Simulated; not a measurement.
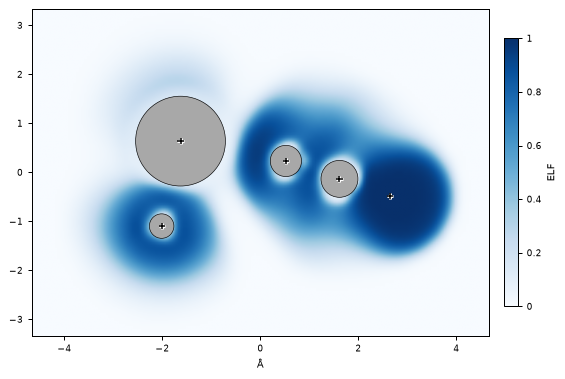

The ELF on a plane through atoms (crosses mark nuclei in the plane; grey discs cover the cores).

All numbers below come from isolated molecule in a Gaussian basis; Kohn-Sham density functional theory, functional PBE0.

Candidates:
A. CH₃FGaN
B. AlF₂H₂NSi
C. CHBClLi

Which candidate gave the map?

Answer. Candidate A: CH₃FGaN on the plane of atoms F2, Ga3 and N4, which holds C, F, Ga, N and H. C–N (1.15 Å): the ELF peaks at about 0.85 between the atoms: a short, multiple covalent bond. Ga–F (1.78 Å): the ELF peaks at about 0.85 in the valence shell of F, 0.5 Å from its nucleus, and is about 0.20 at the midpoint.

Time and hardware: 3 timed runs behind this took 9.9 to 29 s of wall time each, on 1 to 2 threads of AMD EPYC (Zen 3) or Intel Xeon at 2.5 GHz (Skylake/Cascade Lake). Shared hosts; development build.
